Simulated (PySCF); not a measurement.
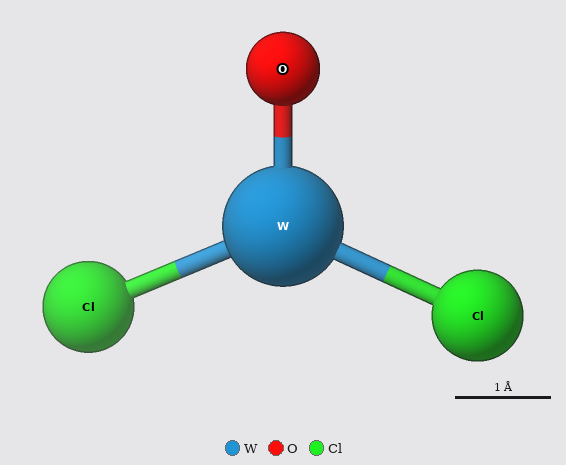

Fig. 1: The input geometry (ball-and-stick view, seen at a tilt). Sticks mark near contacts.

# Single-point calculation, with input and output: WCl2O

The run: single-point calculation of WCl2O. Method and program: RKS-b3lyp5/minao (PySCF 2.14.0).

## Input file
```python
from pyscf import gto, dft, solvent

mol = gto.M(
    atom='W -0.1125 0 -0.0782; O -1.4924 0 -1.0371; Cl -0.5406 0 2.1379; Cl 1.8152 0 -1.252',
    basis='minao',
    charge=0,
    spin=0,
    verbose=3,
)
mf = dft.RKS(mol, xc='b3lyp5')
mf = solvent.PCM(mf)
mf.with_solvent.eps = 78.36
mf.level_shift = 0.3
mf = mf.newton()
mf.kernel()
mf.dip_moment()
print('orbital energies (hartree):', mf.mo_energy[..., max(0, mol.nelec[1]-3):mol.nelec[0]+3].round(4))
```

Machine: 1 CPU thread, shared host.

Run as:
```bash
OMP_NUM_THREADS=1 python input.py
```

## Output
```
WARN: PCM is an experimental feature. It is still in testing.
Features and APIs may be changed in the future.

RuntimeError: Failed to assign mo_occ. Nocc (58) > Nmo (33)
```

## Outcome

- outcome: refused by the program

## What went wrong

The program refused the input: “Failed to assign mo_occ. Nocc (58) > Nmo (33)”

Time and hardware: the PySCF run behind this (4 atoms in its input) lasted 3.7 s of wall time on one thread of Arm Neoverse N1. The machine was shared, so the time is rough.
